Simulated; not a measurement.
## Molecular dynamics, with input and output: TaN$_{2}$H$_{6}$ClF$_{2}$ (part 1 of 3)

TaN$_{2}$H$_{6}$ClF$_{2}$, computed with RKS B3LYP-D4/def2-SVP.

It belongs to a series of runs on one base structure; here: dynamics from the highest image of the converged band. Figures and captions count atoms from 1; the log counts them from 0 in places.

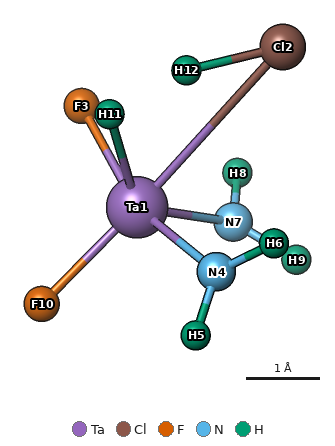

Figure 1. The input geometry (ball-and-stick view, seen at an oblique angle; atoms are numbered from 1 in the order of the input). Sticks mark near contacts.

Input
```yaml
crystal:
  periodic: [false, false, false]
  atoms:
    - { symbol: Ta, position_ang: [-0.504676, -0.302154, 0.043099] }
    - { symbol: Cl, position_ang: [2.430404, 0.733895, 0.167069] }
    - { symbol: F, position_ang: [-0.422542, -0.183761, 1.951919] }
    - { symbol: "N", position_ang: [0.10579, -0.371311, -1.846573] }
    - { symbol: H, position_ang: [-0.402731, -0.889959, -2.565352] }
    - { symbol: H, position_ang: [1.005588, -0.069794, -2.219082] }
    - { symbol: "N", position_ang: [-0.880695, 1.637448, 0.069749] }
    - { symbol: H, position_ang: [-0.790901, 2.179969, 0.928232] }
    - { symbol: H, position_ang: [-0.826854, 2.238622, -0.748844] }
    - { symbol: F, position_ang: [-2.069623, -1.295381, -0.227513] }
    - { symbol: H, position_ang: [0.963044, -1.387969, 0.413712] }
    - { symbol: H, position_ang: [1.824495, -0.523807, 0.369383] }
basis:
  gaussian: { orbitals: def2-SVP }
hamiltonian:
  xc: b3lyp
  dispersion: d4
md:
  timestep: 0.5
  n_steps: 200
  ensemble: nve
  temperature: 300.0
  initial_velocities: maxwell_boltzmann
  seed: 10309
```

Hardware: 4 threads of Arm Neoverse V2, 24 GiB of memory available, shared host.

Launched with:
```bash
dft run input.yaml --threads 4 --pin off --max-ram 5120MiB --backend cpu --events-out ev --progress --plain --runs-dir out
```

Log
```
Engine: dft, aarch64-unknown-linux-gnu
Functional definition: B3LYP
  parameter a0 = 0.2
  parameter ax = 0.72
  parameter ac = 0.81
  exchange = (1 - a0 - ax)*slater_x + ax*b88_x + a0*exact_x
  correlation = (1 - ac)*vwn_rpa_c + ac*lyp_c
1453 factors; integrals over basis functions are off by at most 3.3e-4 eV
mean field evaluation 1: about -22564.7438 eV, gradient 9.3e1 eV
mean field evaluation 2: about -22458.9765 eV, gradient 2.3e2 eV
mean field evaluation 4: about -22581.1968 eV, gradient 1.1e1 eV
mean field evaluation 8: about -22581.5867 eV, gradient 3.9e-1 eV
mean field evaluation 16: about -22581.5870 eV, gradient 1.3e-4 eV
mean field -22581.58700279 eV, -829.8580160033 hartree, gradient 2.5e-5 eV, S^2 0.000000; 0 other end points of the search recorded, 0 dependent functions left out
the calculation of the forces begins
reference -22581.58732740 eV, -829.8580279323 hartree; 34, 34 occupied and 102, 102 virtual orbitals, 1453 factors
md step     0: t =     0.00 fs  T =   300.0 K  F+E_penalty+E_count = -22582.00546515 eV  E_kin = 0.387780 eV  conserved = -22581.61768515 eV  (31 SCF iters)
these checks for a lower state are left out or cut short: starts, cluster_reference, orbital_swaps, neighbouring_geometries, increment
1453 factors; integrals over basis functions are off by at most 3.4e-4 eV
mean field -22581.58347007 eV, -829.8578861781 hartree, gradient 1.4e-5 eV, S^2 0.000000; 0 other end points of the search recorded, 0 dependent functions left out
the calculation of the forces begins
reference -22581.58379455 eV, -829.8578981024 hartree; 34, 34 occupied and 102, 102 virtual orbitals, 1453 factors
md step     1: t =     0.50 fs  T =   297.5 K  F+E_penalty+E_count = -22582.00222220 eV  E_kin = 0.384558 eV  conserved = -22581.61766375 eV  (34 SCF iters, 3 dispersion substeps)
[... from here on the SCF iterations and repeated set-up lines of each step are left out, up to the last step ...]
md step     2: t =     1.00 fs  T =   290.4 K  F+E_penalty+E_count = -22581.99293709 eV  E_kin = 0.375357 eV  conserved = -22581.61758028 eV  (34 SCF iters, 3 dispersion substeps)
md step     3: t =     1.50 fs  T =   279.7 K  F+E_penalty+E_count = -22581.97896261 eV  E_kin = 0.361502 eV  conserved = -22581.61746075 eV  (33 SCF iters, 3 dispersion substeps)
md step     4: t =     2.00 fs  T =   266.8 K  F+E_penalty+E_count = -22581.96220817 eV  E_kin = 0.344868 eV  conserved = -22581.61733979 eV  (34 SCF iters, 3 dispersion substeps)
md step     5: t =     2.50 fs  T =   253.2 K  F+E_penalty+E_count = -22581.94459543 eV  E_kin = 0.327348 eV  conserved = -22581.61724786 eV  (34 SCF iters, 3 dispersion substeps)
md step     6: t =     3.00 fs  T =   240.1 K  F+E_penalty+E_count = -22581.92758288 eV  E_kin = 0.310382 eV  conserved = -22581.61720060 eV  (34 SCF iters, 3 dispersion substeps)
md step     7: t =     3.50 fs  T =   228.0 K  F+E_penalty+E_count = -22581.91192268 eV  E_kin = 0.294728 eV  conserved = -22581.61719486 eV  (34 SCF iters, 3 dispersion substeps)
md step     8: t =     4.00 fs  T =   217.0 K  F+E_penalty+E_count = -22581.89770705 eV  E_kin = 0.280493 eV  conserved = -22581.61721359 eV  (34 SCF iters, 3 dispersion substeps)
md step     9: t =     4.50 fs  T =   206.9 K  F+E_penalty+E_count = -22581.88464190 eV  E_kin = 0.267408 eV  conserved = -22581.61723370 eV  (34 SCF iters, 3 dispersion substeps)
md step    10: t =     5.00 fs  T =   197.4 K  F+E_penalty+E_count = -22581.87241452 eV  E_kin = 0.255179 eV  conserved = -22581.61723545 eV  (34 SCF iters, 3 dispersion substeps)
md step    11: t =     5.50 fs  T =   188.6 K  F+E_penalty+E_count = -22581.86099959 eV  E_kin = 0.243788 eV  conserved = -22581.61721150 eV  (35 SCF iters, 3 dispersion substeps)
md step    12: t =     6.00 fs  T =   180.7 K  F+E_penalty+E_count = -22581.85077232 eV  E_kin = 0.233602 eV  conserved = -22581.61717033 eV  (34 SCF iters, 3 dispersion substeps)
md step    13: t =     6.50 fs  T =   174.3 K  F+E_penalty+E_count = -22581.84237336 eV  E_kin = 0.225240 eV  conserved = -22581.61713311 eV  (35 SCF iters, 3 dispersion substeps)
md step    14: t =     7.00 fs  T =   169.6 K  F+E_penalty+E_count = -22581.83637323 eV  E_kin = 0.219249 eV  conserved = -22581.61712447 eV  (35 SCF iters, 3 dispersion substeps)
md step    15: t =     7.50 fs  T =   166.9 K  F+E_penalty+E_count = -22581.83288805 eV  E_kin = 0.215729 eV  conserved = -22581.61715933 eV  (35 SCF iters, 3 dispersion substeps)
md step    16: t =     8.00 fs  T =   165.6 K  F+E_penalty+E_count = -22581.83135066 eV  E_kin = 0.214117 eV  conserved = -22581.61723375 eV  (35 SCF iters, 3 dispersion substeps)
md step    17: t =     8.50 fs  T =   165.0 K  F+E_penalty+E_count = -22581.83058401 eV  E_kin = 0.213262 eV  conserved = -22581.61732241 eV  (35 SCF iters, 3 dispersion substeps)
md step    18: t =     9.00 fs  T =   163.9 K  F+E_penalty+E_count = -22581.82918744 eV  E_kin = 0.211796 eV  conserved = -22581.61739117 eV  (32 SCF iters, 3 dispersion substeps)
md step    19: t =     9.50 fs  T =   161.4 K  F+E_penalty+E_count = -22581.82606909 eV  E_kin = 0.208657 eV  conserved = -22581.61741189 eV  (34 SCF iters, 3 dispersion substeps)
md step    20: t =    10.00 fs  T =   157.4 K  F+E_penalty+E_count = -22581.82088469 eV  E_kin = 0.203509 eV  conserved = -22581.61737554 eV  (35 SCF iters, 3 dispersion substeps)
md step    21: t =    10.50 fs  T =   152.3 K  F+E_penalty+E_count = -22581.81417959 eV  E_kin = 0.196883 eV  conserved = -22581.61729632 eV  (35 SCF iters, 3 dispersion substeps)
md step    22: t =    11.00 fs  T =   147.0 K  F+E_penalty+E_count = -22581.80717132 eV  E_kin = 0.189967 eV  conserved = -22581.61720478 eV  (34 SCF iters, 3 dispersion substeps)
md step    23: t =    11.50 fs  T =   142.5 K  F+E_penalty+E_count = -22581.80127475 eV  E_kin = 0.184140 eV  conserved = -22581.61713515 eV  (34 SCF iters, 3 dispersion substeps)
md step    24: t =    12.00 fs  T =   139.6 K  F+E_penalty+E_count = -22581.79757550 eV  E_kin = 0.180466 eV  conserved = -22581.61710996 eV  (35 SCF iters, 3 dispersion substeps)
md step    25: t =    12.50 fs  T =   138.7 K  F+E_penalty+E_count = -22581.79647390 eV  E_kin = 0.179341 eV  conserved = -22581.61713252 eV  (35 SCF iters, 3 dispersion substeps)
md step    26: t =    13.00 fs  T =   139.6 K  F+E_penalty+E_count = -22581.79762711 eV  E_kin = 0.180440 eV  conserved = -22581.61718743 eV  (35 SCF iters, 3 dispersion substeps)
md step    27: t =    13.50 fs  T =   141.5 K  F+E_penalty+E_count = -22581.80018752 eV  E_kin = 0.182939 eV  conserved = -22581.61724806 eV  (34 SCF iters, 3 dispersion substeps)
md step    28: t =    14.00 fs  T =   143.8 K  F+E_penalty+E_count = -22581.80321876 eV  E_kin = 0.185931 eV  conserved = -22581.61728756 eV  (34 SCF iters, 3 dispersion substeps)
md step    29: t =    14.50 fs  T =   146.1 K  F+E_penalty+E_count = -22581.80611321 eV  E_kin = 0.188824 eV  conserved = -22581.61728960 eV  (35 SCF iters, 3 dispersion substeps)
md step    30: t =    15.00 fs  T =   148.2 K  F+E_penalty+E_count = -22581.80884231 eV  E_kin = 0.191586 eV  conserved = -22581.61725598 eV  (35 SCF iters, 3 dispersion substeps)
md step    31: t =    15.50 fs  T =   150.6 K  F+E_penalty+E_count = -22581.81193126 eV  E_kin = 0.194725 eV  conserved = -22581.61720582 eV  (34 SCF iters, 3 dispersion substeps)
md step    32: t =    16.00 fs  T =   153.9 K  F+E_penalty+E_count = -22581.81616032 eV  E_kin = 0.198993 eV  conserved = -22581.61716759 eV  (35 SCF iters, 3 dispersion substeps)
md step    33: t =    16.50 fs  T =   158.6 K  F+E_penalty+E_count = -22581.82211608 eV  E_kin = 0.204949 eV  conserved = -22581.61716681 eV  (34 SCF iters, 3 dispersion substeps)
md step    34: t =    17.00 fs  T =   164.5 K  F+E_penalty+E_count = -22581.82980086 eV  E_kin = 0.212589 eV  conserved = -22581.61721141 eV  (35 SCF iters, 3 dispersion substeps)
md step    35: t =    17.50 fs  T =   171.1 K  F+E_penalty+E_count = -22581.83851110 eV  E_kin = 0.221224 eV  conserved = -22581.61728730 eV  (35 SCF iters, 3 dispersion substeps)
md step    36: t =    18.00 fs  T =   177.7 K  F+E_penalty+E_count = -22581.84706267 eV  E_kin = 0.229700 eV  conserved = -22581.61736284 eV  (35 SCF iters, 3 dispersion substeps)
md step    37: t =    18.50 fs  T =   183.2 K  F+E_penalty+E_count = -22581.85427031 eV  E_kin = 0.236864 eV  conserved = -22581.61740652 eV  (31 SCF iters, 3 dispersion substeps)
md step    38: t =    19.00 fs  T =   187.2 K  F+E_penalty+E_count = -22581.85943595 eV  E_kin = 0.242034 eV  conserved = -22581.61740198 eV  (34 SCF iters, 3 dispersion substeps)
md step    39: t =    19.50 fs  T =   189.7 K  F+E_penalty+E_count = -22581.86260535 eV  E_kin = 0.245250 eV  conserved = -22581.61735570 eV  (34 SCF iters, 3 dispersion substeps)
md step    40: t =    20.00 fs  T =   191.2 K  F+E_penalty+E_count = -22581.86447288 eV  E_kin = 0.247180 eV  conserved = -22581.61729289 eV  (35 SCF iters, 3 dispersion substeps)
md step    41: t =    20.50 fs  T =   192.4 K  F+E_penalty+E_count = -22581.86599870 eV  E_kin = 0.248754 eV  conserved = -22581.61724423 eV  (35 SCF iters, 3 dispersion substeps)
md step    42: t =    21.00 fs  T =   194.0 K  F+E_penalty+E_count = -22581.86793851 eV  E_kin = 0.250708 eV  conserved = -22581.61723079 eV  (34 SCF iters, 3 dispersion substeps)
md step    43: t =    21.50 fs  T =   195.9 K  F+E_penalty+E_count = -22581.87051054 eV  E_kin = 0.253254 eV  conserved = -22581.61725701 eV  (35 SCF iters, 3 dispersion substeps)
md step    44: t =    22.00 fs  T =   198.1 K  F+E_penalty+E_count = -22581.87332571 eV  E_kin = 0.256016 eV  conserved = -22581.61730978 eV  (34 SCF iters, 3 dispersion substeps)
md step    45: t =    22.50 fs  T =   199.8 K  F+E_penalty+E_count = -22581.87558102 eV  E_kin = 0.258214 eV  conserved = -22581.61736704 eV  (35 SCF iters, 3 dispersion substeps)
md step    46: t =    23.00 fs  T =   200.4 K  F+E_penalty+E_count = -22581.87640200 eV  E_kin = 0.258996 eV  conserved = -22581.61740624 eV  (34 SCF iters, 3 dispersion substeps)
md step    47: t =    23.50 fs  T =   199.4 K  F+E_penalty+E_count = -22581.87519351 eV  E_kin = 0.257781 eV  conserved = -22581.61741231 eV  (35 SCF iters, 3 dispersion substeps)
md step    48: t =    24.00 fs  T =   196.9 K  F+E_penalty+E_count = -22581.87187373 eV  E_kin = 0.254491 eV  conserved = -22581.61738250 eV  (35 SCF iters, 3 dispersion substeps)
md step    49: t =    24.50 fs  T =   193.1 K  F+E_penalty+E_count = -22581.86691523 eV  E_kin = 0.249588 eV  conserved = -22581.61732698 eV  (34 SCF iters, 3 dispersion substeps)
md step    50: t =    25.00 fs  T =   188.7 K  F+E_penalty+E_count = -22581.86117963 eV  E_kin = 0.243913 eV  conserved = -22581.61726680 eV  (34 SCF iters, 3 dispersion substeps)
md step    51: t =    25.50 fs  T =   184.4 K  F+E_penalty+E_count = -22581.85559615 eV  E_kin = 0.238372 eV  conserved = -22581.61722435 eV  (34 SCF iters, 3 dispersion substeps)
md step    52: t =    26.00 fs  T =   180.7 K  F+E_penalty+E_count = -22581.85081243 eV  E_kin = 0.233598 eV  conserved = -22581.61721453 eV  (34 SCF iters, 3 dispersion substeps)
md step    53: t =    26.50 fs  T =   177.7 K  F+E_penalty+E_count = -22581.84696660 eV  E_kin = 0.229729 eV  conserved = -22581.61723761 eV  (35 SCF iters, 3 dispersion substeps)
md step    54: t =    27.00 fs  T =   175.2 K  F+E_penalty+E_count = -22581.84369340 eV  E_kin = 0.226416 eV  conserved = -22581.61727751 eV  (34 SCF iters, 3 dispersion substeps)
md step    55: t =    27.50 fs  T =   172.6 K  F+E_penalty+E_count = -22581.84037447 eV  E_kin = 0.223064 eV  conserved = -22581.61731022 eV  (32 SCF iters, 3 dispersion substeps)
md step    56: t =    28.00 fs  T =   169.6 K  F+E_penalty+E_count = -22581.83651159 eV  E_kin = 0.219196 eV  conserved = -22581.61731575 eV  (35 SCF iters, 3 dispersion substeps)
md step    57: t =    28.50 fs  T =   166.1 K  F+E_penalty+E_count = -22581.83203505 eV  E_kin = 0.214746 eV  conserved = -22581.61728889 eV  (35 SCF iters, 3 dispersion substeps)
md step    58: t =    29.00 fs  T =   162.6 K  F+E_penalty+E_count = -22581.82738537 eV  E_kin = 0.210144 eV  conserved = -22581.61724135 eV  (35 SCF iters, 3 dispersion substeps)
md step    59: t =    29.50 fs  T =   159.5 K  F+E_penalty+E_count = -22581.82332774 eV  E_kin = 0.206132 eV  conserved = -22581.61719622 eV  (35 SCF iters, 3 dispersion substeps)
md step    60: t =    30.00 fs  T =   157.4 K  F+E_penalty+E_count = -22581.82059533 eV  E_kin = 0.203420 eV  conserved = -22581.61717576 eV  (34 SCF iters, 3 dispersion substeps)
md step    61: t =    30.50 fs  T =   156.5 K  F+E_penalty+E_count = -22581.81954389 eV  E_kin = 0.202353 eV  conserved = -22581.61719063 eV  (35 SCF iters, 3 dispersion substeps)
md step    62: t =    31.00 fs  T =   156.9 K  F+E_penalty+E_count = -22581.81998050 eV  E_kin = 0.202745 eV  conserved = -22581.61723589 eV  (35 SCF iters, 3 dispersion substeps)
md step    63: t =    31.50 fs  T =   157.8 K  F+E_penalty+E_count = -22581.82122993 eV  E_kin = 0.203935 eV  conserved = -22581.61729508 eV  (35 SCF iters, 3 dispersion substeps)
md step    64: t =    32.00 fs  T =   158.6 K  F+E_penalty+E_count = -22581.82238810 eV  E_kin = 0.205041 eV  conserved = -22581.61734719 eV  (35 SCF iters, 3 dispersion substeps)
md step    65: t =    32.50 fs  T =   158.8 K  F+E_penalty+E_count = -22581.82264838 eV  E_kin = 0.205274 eV  conserved = -22581.61737439 eV  (35 SCF iters, 3 dispersion substeps)
md step    66: t =    33.00 fs  T =   158.0 K  F+E_penalty+E_count = -22581.82157879 eV  E_kin = 0.204211 eV  conserved = -22581.61736809 eV  (35 SCF iters, 3 dispersion substeps)
md step    67: t =    33.50 fs  T =   156.2 K  F+E_penalty+E_count = -22581.81925756 eV  E_kin = 0.201926 eV  conserved = -22581.61733157 eV  (35 SCF iters, 3 dispersion substeps)
md step    68: t =    34.00 fs  T =   153.9 K  F+E_penalty+E_count = -22581.81622415 eV  E_kin = 0.198945 eV  conserved = -22581.61727948 eV  (35 SCF iters, 3 dispersion substeps)
md step    69: t =    34.50 fs  T =   151.7 K  F+E_penalty+E_count = -22581.81325604 eV  E_kin = 0.196024 eV  conserved = -22581.61723221 eV  (35 SCF iters, 3 dispersion substeps)
md step    70: t =    35.00 fs  T =   150.0 K  F+E_penalty+E_count = -22581.81105004 eV  E_kin = 0.193841 eV  conserved = -22581.61720943 eV  (35 SCF iters, 3 dispersion substeps)
md step    71: t =    35.50 fs  T =   149.1 K  F+E_penalty+E_count = -22581.80992953 eV  E_kin = 0.192710 eV  conserved = -22581.61721986 eV  (35 SCF iters, 3 dispersion substeps)
md step    72: t =    36.00 fs  T =   148.9 K  F+E_penalty+E_count = -22581.80971759 eV  E_kin = 0.192462 eV  conserved = -22581.61725595 eV  (35 SCF iters, 3 dispersion substeps)
md step    73: t =    36.50 fs  T =   149.0 K  F+E_penalty+E_count = -22581.80985098 eV  E_kin = 0.192553 eV  conserved = -22581.61729793 eV  (35 SCF iters, 3 dispersion substeps)
md step    74: t =    37.00 fs  T =   148.8 K  F+E_penalty+E_count = -22581.80969016 eV  E_kin = 0.192369 eV  conserved = -22581.61732131 eV  (33 SCF iters, 3 dispersion substeps)
md step    75: t =    37.50 fs  T =   148.2 K  F+E_penalty+E_count = -22581.80888305 eV  E_kin = 0.191571 eV  conserved = -22581.61731156 eV  (35 SCF iters, 3 dispersion substeps)
md step    76: t =    38.00 fs  T =   147.2 K  F+E_penalty+E_count = -22581.80758692 eV  E_kin = 0.190316 eV  conserved = -22581.61727062 eV  (35 SCF iters, 3 dispersion substeps)
md step    77: t =    38.50 fs  T =   146.4 K  F+E_penalty+E_count = -22581.80643690 eV  E_kin = 0.189222 eV  conserved = -22581.61721528 eV  (35 SCF iters, 3 dispersion substeps)
md step    78: t =    39.00 fs  T =   146.3 K  F+E_penalty+E_count = -22581.80628700 eV  E_kin = 0.189119 eV  conserved = -22581.61716807 eV  (35 SCF iters, 3 dispersion substeps)
md step    79: t =    39.50 fs  T =   147.6 K  F+E_penalty+E_count = -22581.80787318 eV  E_kin = 0.190729 eV  conserved = -22581.61714381 eV  (35 SCF iters, 3 dispersion substeps)
md step    80: t =    40.00 fs  T =   150.4 K  F+E_penalty+E_count = -22581.81158188 eV  E_kin = 0.194438 eV  conserved = -22581.61714435 eV  (35 SCF iters, 3 dispersion substeps)
md step    81: t =    40.50 fs  T =   154.9 K  F+E_penalty+E_count = -22581.81741589 eV  E_kin = 0.200256 eV  conserved = -22581.61716035 eV  (34 SCF iters, 3 dispersion substeps)
md step    82: t =    41.00 fs  T =   160.9 K  F+E_penalty+E_count = -22581.82513279 eV  E_kin = 0.207954 eV  conserved = -22581.61717853 eV  (35 SCF iters, 3 dispersion substeps)
md step    83: t =    41.50 fs  T =   168.1 K  F+E_penalty+E_count = -22581.83445025 eV  E_kin = 0.217262 eV  conserved = -22581.61718819 eV  (35 SCF iters, 3 dispersion substeps)
md step    84: t =    42.00 fs  T =   176.4 K  F+E_penalty+E_count = -22581.84521192 eV  E_kin = 0.228027 eV  conserved = -22581.61718502 eV  (35 SCF iters, 3 dispersion substeps)
md step    85: t =    42.50 fs  T =   185.9 K  F+E_penalty+E_count = -22581.85745232 eV  E_kin = 0.240280 eV  conserved = -22581.61717208 eV  (34 SCF iters, 3 dispersion substeps)
md step    86: t =    43.00 fs  T =   196.7 K  F+E_penalty+E_count = -22581.87134810 eV  E_kin = 0.254190 eV  conserved = -22581.61715805 eV  (35 SCF iters, 3 dispersion substeps)
md step    87: t =    43.50 fs  T =   208.8 K  F+E_penalty+E_count = -22581.88708019 eV  E_kin = 0.269926 eV  conserved = -22581.61715459 eV  (35 SCF iters, 3 dispersion substeps)
md step    88: t =    44.00 fs  T =   222.4 K  F+E_penalty+E_count = -22581.90465282 eV  E_kin = 0.287479 eV  conserved = -22581.61717374 eV  (35 SCF iters, 3 dispersion substeps)
md step    89: t =    44.50 fs  T =   237.1 K  F+E_penalty+E_count = -22581.92372983 eV  E_kin = 0.306507 eV  conserved = -22581.61722322 eV  (35 SCF iters, 3 dispersion substeps)
md step    90: t =    45.00 fs  T =   252.4 K  F+E_penalty+E_count = -22581.94356340 eV  E_kin = 0.326259 eV  conserved = -22581.61730458 eV  (35 SCF iters, 3 dispersion substeps)
md step    91: t =    45.50 fs  T =   267.4 K  F+E_penalty+E_count = -22581.96304232 eV  E_kin = 0.345630 eV  conserved = -22581.61741246 eV  (35 SCF iters, 3 dispersion substeps)
md step    92: t =    46.00 fs  T =   281.0 K  F+E_penalty+E_count = -22581.98077945 eV  E_kin = 0.363243 eV  conserved = -22581.61753677 eV  (35 SCF iters, 3 dispersion substeps)
md step    93: t =    46.50 fs  T =   292.0 K  F+E_penalty+E_count = -22581.99515008 eV  E_kin = 0.377490 eV  conserved = -22581.61765978 eV  (33 SCF iters, 3 dispersion substeps)
md step    94: t =    47.00 fs  T =   299.2 K  F+E_penalty+E_count = -22582.00449680 eV  E_kin = 0.386747 eV  conserved = -22581.61774935 eV  (34 SCF iters, 3 dispersion substeps)
md step    95: t =    47.50 fs  T =   301.7 K  F+E_penalty+E_count = -22582.00774380 eV  E_kin = 0.389986 eV  conserved = -22581.61775749 eV  (35 SCF iters, 3 dispersion substeps)
md step    96: t =    48.00 fs  T =   299.9 K  F+E_penalty+E_count = -22582.00522482 eV  E_kin = 0.387590 eV  conserved = -22581.61763509 eV  (35 SCF iters, 3 dispersion substeps)
md step    97: t =    48.50 fs  T =   295.5 K  F+E_penalty+E_count = -22581.99934761 eV  E_kin = 0.381976 eV  conserved = -22581.61737156 eV  (35 SCF iters, 3 dispersion substeps)
md step    98: t =    49.00 fs  T =   292.1 K  F+E_penalty+E_count = -22581.99457368 eV  E_kin = 0.377527 eV  conserved = -22581.61704692 eV  (35 SCF iters, 3 dispersion substeps)
md step    99: t =    49.50 fs  T =   293.4 K  F+E_penalty+E_count = -22581.99607097 eV  E_kin = 0.379241 eV  conserved = -22581.61683011 eV  (34 SCF iters, 3 dispersion substeps)
md step   100: t =    50.00 fs  T =   301.9 K  F+E_penalty+E_count = -22582.00716943 eV  E_kin = 0.390297 eV  conserved = -22581.61687252 eV  (35 SCF iters, 3 dispersion substeps)
md step   101: t =    50.50 fs  T =   317.2 K  F+E_penalty+E_count = -22582.02719390 eV  E_kin = 0.410024 eV  conserved = -22581.61716943 eV  (35 SCF iters, 3 dispersion substeps)
md step   102: t =    51.00 fs  T =   335.8 K  F+E_penalty+E_count = -22582.05157795 eV  E_kin = 0.434025 eV  conserved = -22581.61755292 eV  (35 SCF iters, 3 dispersion substeps)
```

The B3LYP-D4/def2-SVP dynamics run behind this (12 atoms in its input) took 9.6 min on 4 threads of Arm Neoverse V2. The machine was shared, and the program was a development build.
